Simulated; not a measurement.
# Stack of Ta2C(OH)2 MXene under blue phosphorene, shifted by two thirds of the diagonal in a perpendicular field

Wanted: the out-of-plane response of the stack of Ta2C(OH)2 MXene under blue phosphorene, shifted by two thirds of the diagonal. A positive field points along +c.

Program: an electronic-structure code. Level of theory: plane-wave DFT, PBE-D3(BJ), built-in PAW, in the first sound run; inputs show where later runs differ. Results are calculated unless marked as measured.

**1. Starting point**

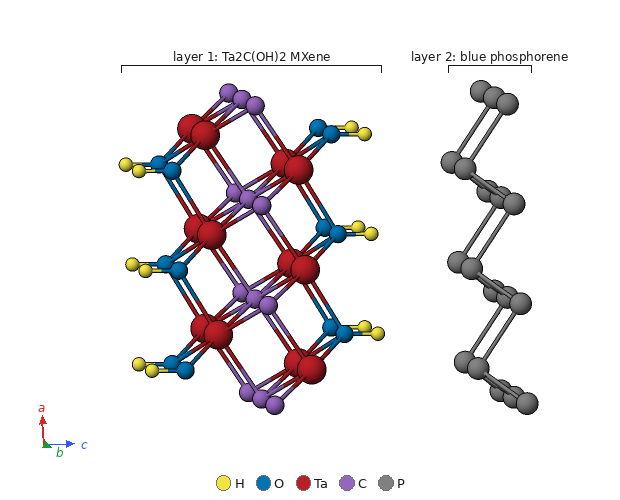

The starting structure, seen from the side, with the c axis across the page (hydrogen yellow, oxygen blue, tantalum red, carbon purple, phosphorus grey). 3×2×1 cells are drawn. Bonds to atoms that aren't drawn are left out. Some periodic images of atoms are drawn too.

The cell holds 9 atoms: 2 H, 2 O, 2 Ta, 1 C and 2 P. Cell: a = 3.253 Å, b = 3.253 Å, c = 52.600 Å, α = 90.0°, β = 90.0°, γ = 120.0°. Regions: layer 1: Ta2C(OH)2 MXene, 7 atoms (2 H, 2 O, 2 Ta and 1 C); layer 2: blue phosphorene, 2 atoms (2 P). Vacuum lies along c.

**2. Relaxing the slab**

The starting cell is a guess, so the in-plane lattice and the atoms are relaxed first, with the slab cut off from its images along the normal.

The input, input.yaml:

```yaml
crystal:
  lattice:
    - [3.25304, 0.0, 0.0]
    - [-1.62652, 2.8172152795, 0.0]
    - [0.0, 0.0, 52.599675611]
  atoms:
    - { symbol: H, position: [0.3333333333, 0.6666666667, 0.3973408535] }
    - { symbol: O, position: [0.3333333333, 0.6666666667, 0.4159721471] }
    - { symbol: Ta, position: [0.6666666667, 0.3333333333, 0.437871761] }
    - { symbol: C, position: [0.0, 0.0, 0.4620720094] }
    - { symbol: Ta, position: [0.3333333333, 0.6666666667, 0.4862722579] }
    - { symbol: O, position: [0.6666666667, 0.3333333333, 0.5081718718] }
    - { symbol: H, position: [0.6666666667, 0.3333333333, 0.5268031654] }
    - { symbol: P, position: [0.3333333333, 0.6666666667, 0.5790848567] }
    - { symbol: P, position: [0.0, 0.0, 0.6026591465] }
  periodic: [true, true, false]
kpoints:
  mp_grid: { grid: [12, 12, 1] }
hamiltonian:
  xc: pbe
  dispersion: d3bj
scf:
  occupations: { method: fermi_dirac, width: 0.05 }
  convergence: { dr2_threshold: 1.0e-09 }
relax:
  f_tol: 0.004
  max_steps: 90
  cell: {}
output:
  write_potential: true
  write_density: true
  volumetric_format: npy
```

Launch:

```console
dft run input.yaml --threads 4 --pin off --max-ram 6144MiB --backend cpu --events-out ev --progress --plain --runs-dir out
```

Numbers of over 12 decimals in the logs are rounded to 6 here.

The program printed:

```text
Warning: relax.cell: scf.convergence.dr2_threshold = 1e-9 eV is looser than the 2.08031636689e-10 eV advised for a relaxation that steers and ends on the stress (1e-10 eV for each atom of the cell: 9, times the square of relax.cell.stress_2d_tol = 0.05 N/m over 20.8 Å (the atoms' height at the walk's start and 5 Å past either face), 2.404e-2 GPa, over a crystal's default 0.05). What an SCF threshold leaves in a stress goes as its square root, and in the free energy as the threshold itself, and one threshold admits the most on a small cell: [figures from the program's tests cut] Set scf.convergence.dr2_threshold to 2.08031636689e-10 eV or tighter. [rest of the remark cut]
Engine: dft, aarch64-unknown-linux-gnu
Pseudopotentials: kind: paw
Pseudopotential: H, paw, valence charge 1, recommended cutoff 420 eV (normal), H.paw
Pseudopotential: O, paw, valence charge 6, recommended cutoff 420 eV (normal), O.paw
Pseudopotential: Ta, paw, valence charge 13, recommended cutoff 420 eV (normal), Ta.paw
Pseudopotential: C, paw, valence charge 4, recommended cutoff 420 eV (normal), C.paw
Pseudopotential: P, paw, valence charge 5, recommended cutoff 420 eV (normal), P.paw
Functional definition: PBE
  parameter kappa = 0.804
  parameter beta = 0.066725
  exchange = pbe_x(kappa = kappa, mu = beta*pi^2/3)
  correlation = pbe_c(beta = beta)
Crystal: 9 atoms, lattice volume = 482.050 Å³
Basis set: ecut = 420 eV, 9607 PW (Γ), exchange–correlation on 48×48×720 points (8 copies of the dense FFT grid, shifted against one another)
Bands: 36, of which v1, the nominal top of the filled ones, is band 27 counted from 1 (26 counted from 0)
Symmetry: 6 space group operations
Space group: P3m1 (ITA 156), of the structure as read, at distance tolerance 7.8e-5 Å
k-points: 19 of 144 (time reversal used)
Non-local potential: H, projectors of the file, l = 0: 2, l = 1: 1
Non-local potential: O, projectors of the file, l = 0: 2, l = 1: 2, l = 2: 1
Non-local potential: Ta, projectors of the file, l = 0: 3, l = 1: 2, l = 2: 2, l = 3: 1
Non-local potential: C, projectors of the file, l = 0: 2, l = 1: 2, l = 2: 1
Non-local potential: P, projectors of the file, l = 0: 2, l = 1: 2, l = 2: 2
PAW form: soft (Blöchl's): semilocal exchange-correlation on the pseudo side does not see the compensation charge
PAW one-centre angular grid: H, 110 points (default); XC on 64 Gauss nodes
PAW one-centre angular grid: O, 110 points (default); XC on 64 Gauss nodes
PAW one-centre angular grid: Ta, 590 points (default); XC on 64 Gauss nodes
PAW one-centre angular grid: C, 110 points (default); XC on 64 Gauss nodes
PAW one-centre angular grid: P, 110 points (default); XC on 64 Gauss nodes
Initial density: superposition of atomic densities (neutral atoms: chi_scale 0, normalization atom), corrected by the library's trained network
Initial wavefunctions: pseudopotential atomic-orbital guess
Functional: x = pbe(κ = 0.804, μ = 0.219515), c = pbe(β = 0.066725)
SCF iter   1: F=—  HF=-22796.427186 eV  |F-HF|=—  |Δ(HF+E_count)|=         —  Δρ=4.69e-3  dr2=1.56e0  ethr=1.77e-3  ⟨swp⟩=15.0  Hψ=5264  notcnv=0  defer=1
preconditioner: auto → LDOS  [metal: Δε(μ)=0.050 eV  Ē_g=8.671 eV  σ=0.050 eV  W_gap=0.24  n_scr=30 (ndim 8)  ℏωp=9.9 eV  f_vac=0.730  D(μ)=2.63/eV (n_scr^D=16)  β→1.0]
SCF iter   2: F=—  HF=-22796.346516 eV  |F-HF|=—  |Δ(HF+E_count)|=   8.07e-2  Δρ=4.06e-3  dr2=4.85e-1  ethr=1.77e-3  ⟨swp⟩=4.6  Hψ=1657  notcnv=0  defer=23
SCF iter   3: F=—  HF=-22796.299616 eV  |F-HF|=—  |Δ(HF+E_count)|=   4.69e-2  Δρ=9.62e-4  dr2=1.12e-1  ethr=8.98e-4  ⟨swp⟩=3.8  Hψ=1289  notcnv=0  defer=23
SCF iter   4: F=—  HF=-22796.298762 eV  |F-HF|=—  |Δ(HF+E_count)|=   8.54e-4  Δρ=8.83e-4  dr2=3.97e-2  ethr=2.07e-4  ⟨swp⟩=3.5  Hψ=1216  notcnv=0  defer=18
SCF iter   5: F=—  HF=-22796.295287 eV  |F-HF|=—  |Δ(HF+E_count)|=   3.48e-3  Δρ=3.30e-4  dr2=8.19e-3  ethr=7.36e-5  ⟨swp⟩=2.6  Hψ=972  notcnv=0  defer=18
SCF iter   6: F=—  HF=-22796.295348 eV  |F-HF|=—  |Δ(HF+E_count)|=   6.17e-5  Δρ=3.65e-4  dr2=1.91e-3  ethr=1.52e-5  ⟨swp⟩=3.1  Hψ=1298  notcnv=0  defer=18
SCF iter   7: F=—  HF=-22796.295053 eV  |F-HF|=—  |Δ(HF+E_count)|=   2.96e-4  Δρ=1.33e-4  dr2=2.66e-4  ethr=3.53e-6  ⟨swp⟩=3.1  Hψ=1128  notcnv=0  defer=18
SCF iter   8: F=—  HF=-22796.295040 eV  |F-HF|=—  |Δ(HF+E_count)|=   1.25e-5  Δρ=6.23e-5  dr2=6.08e-5  ethr=4.93e-7  ⟨swp⟩=3.1  Hψ=1391  notcnv=0  defer=18
SCF iter   9: F=—  HF=-22796.295049 eV  |F-HF|=—  |Δ(HF+E_count)|=   8.92e-6  Δρ=3.06e-5  dr2=6.14e-6  ethr=1.13e-7  ⟨swp⟩=3.5  Hψ=1426  notcnv=0  defer=18
SCF iter  10: F=—  HF=-22796.295046 eV  |F-HF|=—  |Δ(HF+E_count)|=   2.48e-6  Δρ=7.76e-6  dr2=1.55e-6  ethr=1.14e-8  ⟨swp⟩=3.2  Hψ=1283  notcnv=0  defer=18
SCF iter  11: F=—  HF=-22796.294924 eV  |F-HF|=—  |Δ(HF+E_count)|=   1.22e-4  Δρ=2.41e-6  dr2=1.43e-7  ethr=2.86e-9  ⟨swp⟩=3.1  Hψ=1215  notcnv=0  defer=18
SCF iter  12: F=—  HF=-22796.294924 eV  |F-HF|=—  |Δ(HF+E_count)|=   1.04e-7  Δρ=1.58e-6  dr2=1.33e-8  ethr=2.65e-10  ⟨swp⟩=3.4  Hψ=1457  notcnv=0  defer=18
SCF iter  13: F=-22796.294924 eV  HF=-22796.294924 eV  |F-HF|=3.37e-9  |Δ(HF+E_count)|=   2.22e-8  Δρ=2.65e-7  dr2=6.36e-10  ethr=1.85e-12  ⟨swp⟩=12.1  Hψ=6974  notcnv=0
SCF 1 converged in 13 iterations: F = -22796.294924 eV  dr2 = 6.36e-10
  greatest PAW one-centre occupation: 0.999 electrons in one spin orbital (limit 2), on the Ta atom at site 4 (counted from 0), in its partial waves of l = 0
relax step   1: F+E_penalty+E_count = -22796.29492443 eV  Δ(F+E_penalty+E_count) = +0.000e0 eV  max|allowed force component| = 6.001e0 eV/Å  Δτ_max = 0.0000 Å  P = -7.054 N/m  Ω = 482.050 Å³  fix = [c, alpha, beta]  reactions: c +0.000 N/m  (13 SCF iters, accepted)
Crystal: 9 atoms, lattice volume = 477.425 Å³
Basis set: ecut = 420 eV, 9523 PW (Γ), exchange–correlation on 48×48×720 points (8 copies of the dense FFT grid, shifted against one another)
Initial density: handed on by an earlier stage of this run
Initial wavefunctions: those handed on with the density
SCF iter   1: F=—  HF=-22797.686430 eV  |F-HF|=—  |Δ(HF+E_count)|=         —  Δρ=8.75e-3  dr2=1.95e0  ethr=3.10e-3  ⟨swp⟩=18.7  Hψ=4616  notcnv=0  defer=4
preconditioner: auto → LDOS  [insulator: Δε(μ)=0.262 eV  Ē_g=8.940 eV  σ=0.050 eV  W_gap=0.65  n_scr=30 (ndim 8)  ℏωp=9.9 eV  f_vac=0.726  D(μ)=1.27/eV (n_scr^D=10)  ε∞_Penn≈2.2  β→1.0]
SCF iter   2: F=—  HF=-22797.859138 eV  |F-HF|=—  |Δ(HF+E_count)|=   1.73e-1  Δρ=9.45e-3  dr2=2.22e1  ethr=3.10e-3  ⟨swp⟩=4.0  Hψ=1604  notcnv=0  defer=29  recentre
[...]
relax step   6: F+E_penalty+E_count = -22797.67484151 eV  Δ(F+E_penalty+E_count) = -5.304e-4 eV  max|allowed force component| = 4.445e-2 eV/Å  Δτ_max = 0.0200 Å  P = +0.197 N/m  Ω = 467.517 Å³  energy of the carried Pulay correction = +7.823e-3 eV  fix = [c, alpha, beta]  reactions: c +0.000 N/m  (9 SCF iters, accepted)
relax step   7: F+E_penalty+E_count = -22797.67500346 eV  Δ(F+E_penalty+E_count) = -1.619e-4 eV  max|allowed force component| = 1.140e-2 eV/Å  Δτ_max = 0.0037 Å  P = +0.014 N/m  Ω = 467.649 Å³  energy of the carried Pulay correction = +7.751e-3 eV  fix = [c, alpha, beta]  reactions: c +0.000 N/m  (8 SCF iters, accepted)
relax step   8: F+E_penalty+E_count = -22797.67499339 eV  Δ(F+E_penalty+E_count) = +1.006e-5 eV  max|allowed force component| = 7.490e-3 eV/Å  Δτ_max = 0.0012 Å  P = +0.000 N/m  Ω = 467.674 Å³  energy of the carried Pulay correction = +7.737e-3 eV  fix = [c, alpha, beta]  reactions: c +0.000 N/m  (6 SCF iters, accepted)
relax step   9: F+E_penalty+E_count = -22797.67499629 eV  Δ(F+E_penalty+E_count) = -2.896e-6 eV  max|allowed force component| = 3.091e-4 eV/Å  Δτ_max = 0.0003 Å  P = -0.000 N/m  Ω = 467.672 Å³  energy of the carried Pulay correction = +7.738e-3 eV  fix = [c, alpha, beta]  reactions: c -0.000 N/m  (6 SCF iters, accepted)
relax step  10: F+E_penalty+E_count = -22797.66836786 eV  Δ(F+E_penalty+E_count) = +6.628e-3 eV  max|allowed force component| = 1.448e-3 eV/Å  Δτ_max = 0.0000 Å  P = -0.134 N/m  Ω = 467.672 Å³  fix = [c, alpha, beta]  reactions: c -0.000 N/m  stress off target by 1.34e-1 N/m on what of the cell is left free  SCF on the basis re-selected at this cell (its energy is not comparable with the rows above)  (6 SCF iters)
relax step  11: F+E_penalty+E_count = -22797.66860912 eV  Δ(F+E_penalty+E_count) = -2.413e-4 eV  max|allowed force component| = 3.230e-3 eV/Å  Δτ_max = 0.0012 Å  P = -0.012 N/m  Ω = 467.301 Å³  energy of the carried Pulay correction = +2.073e-4 eV  fix = [c, alpha, beta]  reactions: c -0.000 N/m  (7 SCF iters, accepted)
iter 1 solved again at ethr=1.28e-7 eV; its pass at ethr=3.10e-3 eV (dr2=6.92e-5 eV) is discarded
SCF iter   1: F=—  HF=-22797.668498 eV  |F-HF|=—  |Δ(HF+E_count)|=         —  Δρ=2.37e-6  dr2=5.37e-9  ethr=1.28e-7  ⟨swp⟩=7.1  Hψ=9033  notcnv=0
eigensolver tolerance schedule: the retry pair's looser diagonalisation over-reported the residual by 12866.56 of it (diagonalisation noise at 1.13 of the residual, at the tolerance the schedule requests for it); recorded, not acted on — ethr = c·dr2/N_el stays at c = 1.0e-1
preconditioner: auto → LDOS  [metal: Δε(μ)=0.084 eV  Ē_g=8.975 eV  σ=0.050 eV  W_gap=0.38  n_scr=30 (ndim 8)  ℏωp=10.0 eV  f_vac=0.747  D(μ)=2.35/eV (n_scr^D=14)  β→1.0]
SCF iter   2: F=—  HF=-22797.668412 eV  |F-HF|=—  |Δ(HF+E_count)|=   8.54e-5  Δρ=7.93e-7  dr2=3.92e-9  ethr=9.95e-12  ⟨swp⟩=6.7  Hψ=2970  notcnv=0
SCF iter   3: F=-22797.668412 eV  HF=-22797.668412 eV  |F-HF|=5.20e-10  |Δ(HF+E_count)|=  6.33e-10  Δρ=3.03e-7  dr2=3.18e-10  ethr=1.85e-12  ⟨swp⟩=19.6  Hψ=7564  notcnv=0
SCF 12 converged in 3 iterations: F = -22797.668412 eV  dr2 = 3.18e-10
relax step  12: F+E_penalty+E_count = -22797.66841244 eV  Δ(F+E_penalty+E_count) = +1.967e-4 eV  max|allowed force component| = 3.225e-3 eV/Å  Δτ_max = 0.0000 Å  P = -0.014 N/m  Ω = 467.301 Å³  fix = [c, alpha, beta]  reactions: c -0.000 N/m  stress off target by 1.45e-2 N/m on what of the cell is left free  SCF on the basis re-selected at this cell (its energy is not comparable with the rows above)  (3 SCF iters)
basis re-selected at this cell: Δ(F+E_penalty+E_count) = +1.967e-4 eV, ΔP = -0.002 N/m vs the last step (what re-selecting the basis moved, of the pressure what is left beyond the Pulay correction that the steps carried, after the strain that the cell walked since its last selection, with what the two solves' SCF thresholds leave and, on support functions, any second-order correction that the steps lacked; it is no m [...]
WARN: The output density's exchange-correlation potential varies sharply where the density is thin. Do not read a vacuum level from v_tot or v_xc, or from such a field of the output density. On a cell that repeats whose density bears no net charge and no dipole along the vacuum's axis use v_es (v_loc + v_h of the components); under efield.dipole_correction with no amplitude use v_es + v_field, which holds any externa [...]
SCF converged after 3 iterations
Free energy (F): -22797.668412 eV
Harris-Foulkes:  -22797.668412 eV  (|F-HF|=5.20e-10)
Internal energy: -22797.648569 eV  (E = F + TS)
E sigma→0 (E₀):  -22797.658491 eV
Entropy (-TS):   -0.019844 eV (-2.205 meV/atom)
Fermi energy:    -3.366107 eV
--- Per-component energies (eV) ---
  E_band       = -1206.381955
  E_kinetic    = 1346.268352
  E_local      = -298146.540851  (includes V_loc(G=0)·N_el)
  E_nonlocal   = 224.183735
  E_hartree    = 148247.210085
  E_xc         = -774.566747
  E_vxc        = -802.156036  (∫ρ·V_xc dr)
  E_paw        = -18349.970404  (= ΣΔE_a)
  E_vpaw       = -322.557375  (= ΣTr[D̂ρ^β])
  E_aug_tail   = 0.002894  (compensation charges beyond the density's cutoff)
  E_ewald      = 144657.771810
  E_disp       = -2.007445  (pairwise vdW)
  E_smearing   = -0.019844  (= −TS)
  E_closure    = -0.000000  (closes the sum)
  Σ components = -22797.668412   (vs F -22797.668412, Δ=0.00e0)
--- Forces (eV/Å), atoms counted from 1 ---
  atom   1  H      0.00000000    -0.00000000     0.00078353
  atom   2  O     -0.00000000    -0.00000000    -0.00061393
  atom   3  Ta     0.00000000     0.00000000    -0.00322464
  atom   4  C     -0.00000000    -0.00000000     0.00011595
  atom   5  Ta    -0.00000000    -0.00000000     0.00262792
  atom   6  O      0.00000000     0.00000000    -0.00024047
  atom   7  H      0.00000000     0.00000000    -0.00004023
  atom   8  P     -0.00000000    -0.00000000     0.00017234
  atom   9  P      0.00000000     0.00000000     0.00041864
  max |Σ_I F_I| component: 8.90e-7 eV/Å
--- 2D stress c σ (N/m, compression-positive) ---
       -0.014481       0.000000      -0.000000
        0.000000      -0.014481      -0.000000
       -0.000000      -0.000000      -0.000000
  P = ½ c Tr σ = -0.0145 N/m
--- Band table (eV; the first three rows and the last of 19) ---
  k-point 0: bands = [... 23 lower, -5.1472, -5.1472, -4.8703, -4.8703, -3.9827, -3.6045, -2.3336, -1.4954, ... 5 higher]
  k-point 1: bands = [... 23 lower, -6.0564, -5.4230, -5.0575, -4.6720, -3.9088, -3.4640, -2.0001, -1.6998, ... 5 higher]
  k-point 2: bands = [... 23 lower, -6.0088, -5.9086, -5.5428, -4.1605, -3.7048, -3.1024, -2.2139, -1.8870, ... 5 higher]
  k-point 18: bands = [... 23 lower, -7.2858, -7.1035, -3.9548, -3.8393, -3.8157, -3.3948, -1.2564, -1.0124, ... 5 higher]
  the weakly bound empty levels are not read free of the cell's end (no_gap_told)
--- Relaxed structure (10 steps of the walk, 10 accepted, 2 SCFs on fresh bases) ---
  F+E_penalty+E_count = -22797.66841244 eV   max|allowed force component| = 3.225e-3 eV/Å   (the final SCF, on the basis selected at the relaxed cell)
  cell:  # Å, volume = 467.3009 Å³
    - [3.202886, 0, 0]
    - [-1.601443, 2.773780, 0]
    - [0, 0, 52.599675611]
  atoms:
    - { symbol: H, position: [0.333333, 0.666667, 0.400071] }
    - { symbol: O, position: [0.333333, 0.666667, 0.418666] }
    - { symbol: Ta, position: [0.666667, 0.333333, 0.444640] }
    - { symbol: C, position: [-1.8503717076816678e-17, -2.101656754394894e-17, 0.465570] }
    - { symbol: Ta, position: [0.333333, 0.666667, 0.486791] }
    - { symbol: O, position: [0.666667, 0.333333, 0.511491] }
    - { symbol: H, position: [0.666667, 0.333333, 0.530293] }
    - { symbol: P, position: [0.333333, 0.666667, 0.567578] }
    - { symbol: P, position: [-1.8503717076816678e-17, -2.101656754394894e-17, 0.591149] }
```

Wall time 1.7 min (4 threads of Arm Neoverse V2, shared host); peak memory 0.97 GiB; 6.5 min of CPU time.

Relaxation path:

```tsv
step	energy less that of the first step (eV)	largest force component (eV/Å)	volume (Å³)
1	0.0000	6.0008	482.05
2	-1.2067	0.8728	477.42
3	-1.3017	0.2738	469.37
4	-1.3574	0.2121	465.66
5	-1.3794	0.2577	466.48
6	-1.3799	0.0444	467.52
7	-1.3801	0.0114	467.65
8	-1.3801	0.0075	467.67
9	-1.3801	0.0003	467.67
10*	-1.3734	0.0014	467.67
11	-1.3737	0.0032	467.30
12*	-1.3735	0.0032	467.30
```

Relaxation steps marked * repeat the geometry before them on a plane-wave basis chosen anew for their cell, so energy and pressure can jump there.

The run keeps the 6 symmetry operations that it works with, so distortions that break them were not tested.

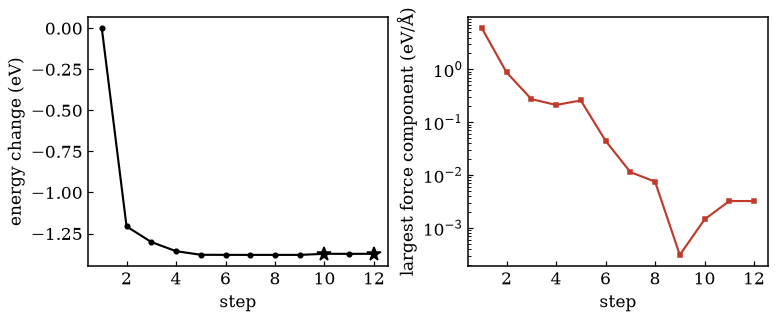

Energy and largest force along the relaxation. Stars mark steps on a basis chosen anew.

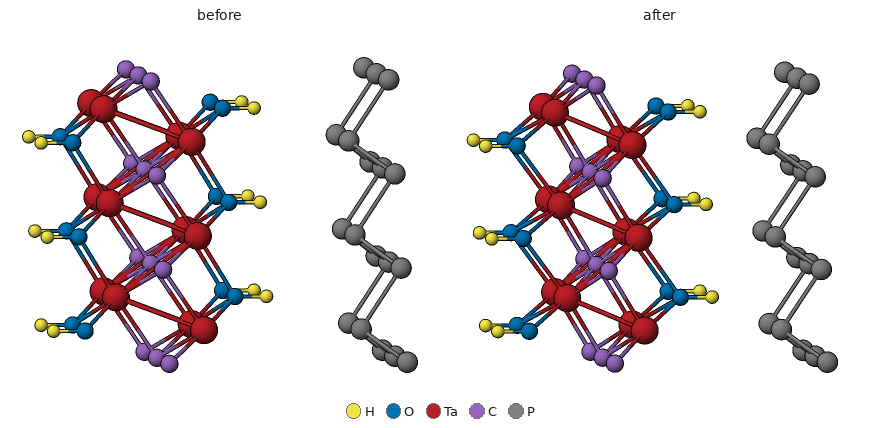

Before and after, at one scale. Bonds to atoms that aren't drawn are left out.

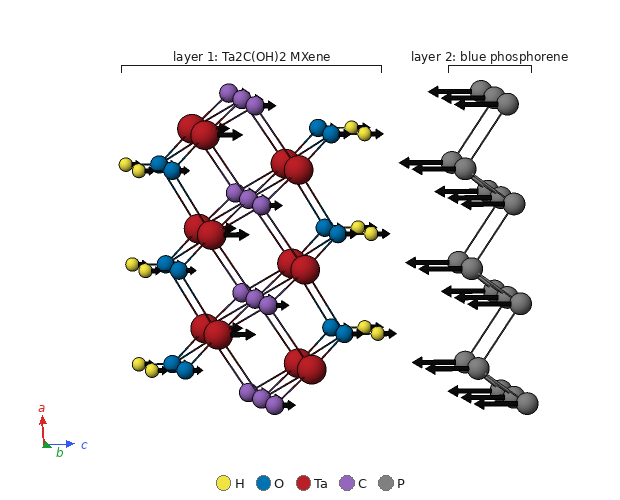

Displacements in the relaxation, exaggerated, measured against the changing cell; the longest in the cell stands for 0.61 Å. Bonds to atoms that aren't drawn are left out. 3×2×1 cells are drawn. Some periodic images of atoms are drawn too.

```tsv
cell as run	before	after	change
a (Å)	3.253	3.203	-1.5 %
b (Å)	3.253	3.203	-1.5 %
```

The atoms that moved most (Å, along periodic axes as changes of fractional coordinates times the final cell, across vacuum about the mean position):

```tsv
atom	dx	dy	dz	length
P9	0.000	0.000	-0.605	0.605
P8	0.000	0.000	-0.605	0.605
Ta3	0.000	0.000	0.356	0.356
C4	0.000	0.000	0.184	0.184
H7	0.000	0.000	0.184	0.184
O6	0.000	0.000	0.175	0.175
H1	0.000	0.000	0.144	0.144
O2	0.000	0.000	0.142	0.142
```

Final coordinates:

```cif
data_structure
_symmetry_space_group_name_H-M 'P 1'
_symmetry_Int_Tables_number 1
_cell_length_a 3.2029
_cell_length_b 3.2029
_cell_length_c 52.5997
_cell_angle_alpha 90.000
_cell_angle_beta 90.000
_cell_angle_gamma 120.000
_cell_volume 467.30
loop_
_atom_site_label
_atom_site_type_symbol
_atom_site_fract_x
_atom_site_fract_y
_atom_site_fract_z
_atom_site_occupancy
H1 H 0.33333 0.66667 0.40007 1
O2 O 0.33333 0.66667 0.41867 1
Ta3 Ta 0.66667 0.33333 0.44464 1
C4 C 0.00000 0.00000 0.46557 1
Ta5 Ta 0.33333 0.66667 0.48679 1
O6 O 0.66667 0.33333 0.51149 1
H7 H 0.66667 0.33333 0.53029 1
P8 P 0.33333 0.66667 0.56758 1
P9 P 0.00000 0.00000 0.59115 1
```

This step gave:

| Item | Value |
| --- | --- |
| energy at zero smearing | -22797.6585 eV |

The lattice constant a goes from 3.253 to 3.203 Å.

(Part 1 of 3 ends here.)

[Logs are printed without paths, hosts, clocks, repeated set-up lines and the standing remarks that a program may print on its own settings, such as how far it seeks lower states.]

[Hosts, paths, dates, database ids (printed as entryN), source tags and the programs' standing remarks are cut or masked in the printed files.]

[Maps of the electrostatic potential energy from the program leave out the sawtooth potential of an applied field or a dipole correction, so their vacuum need not be flat; planar profiles and work functions include it.]
